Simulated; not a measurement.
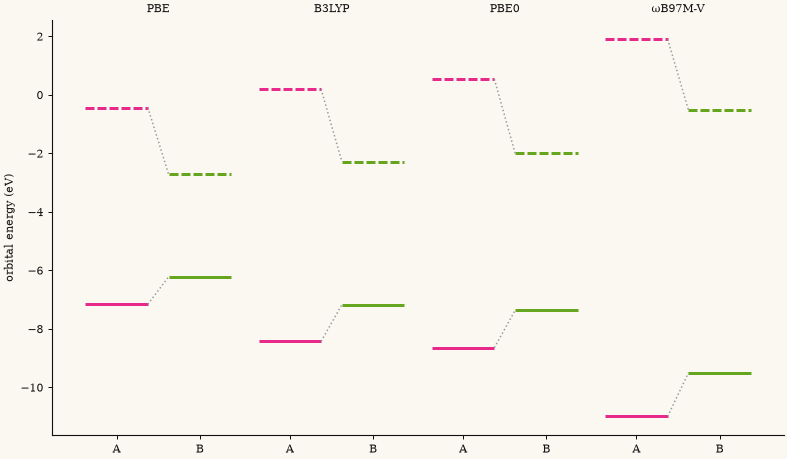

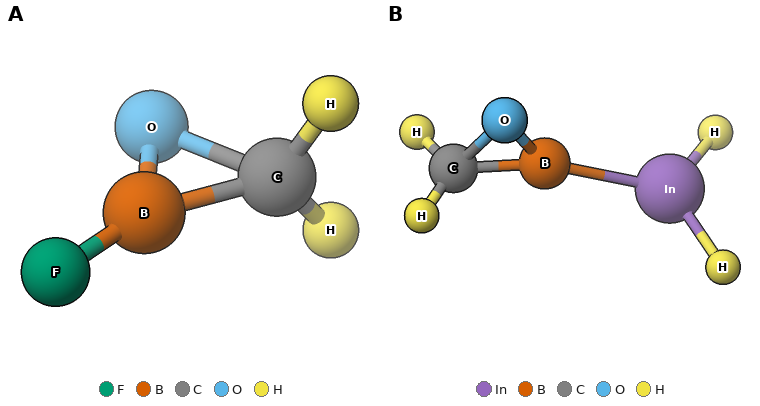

One change: A, CH₂BFO (SMILES FB1CO1), becomes B, CH₄BInO (SMILES [InH2][B]1CO1). F on B is replaced by InH₂. HOMO (solid) and LUMO (dashed) computed in def2-TZVPP at PBE0-D4/def2-TZVP geometries, both minima by their frequencies, gas phase. Empty levels above zero depend strongly on the basis.

**What does the change do to HOMO and LUMO?**

PBE: the HOMO rises by 0.94 eV, the LUMO falls by 2.28 eV, and the separation goes from 6.72 to 3.50 eV. B3LYP: the HOMO rises by 1.25 eV, the LUMO falls by 2.48 eV, and the separation goes from 8.62 to 4.89 eV. PBE0: the HOMO rises by 1.28 eV, the LUMO falls by 2.54 eV, and the separation goes from 9.18 to 5.36 eV. ωB97M-V: the HOMO rises by 1.49 eV, the LUMO falls by 2.42 eV, and the separation goes from 12.89 to 8.98 eV.

**Do the functionals agree on the effect?**

They agree on the direction for both levels; the HOMO shift lies between 0.94 and 1.49 eV and the LUMO shift between −2.54 and −2.28 eV, while the separations themselves differ by up to 6.2 eV between functionals.

Caveats: core potentials past krypton; spin-orbit coupling is left out, and with In it can shift these values.
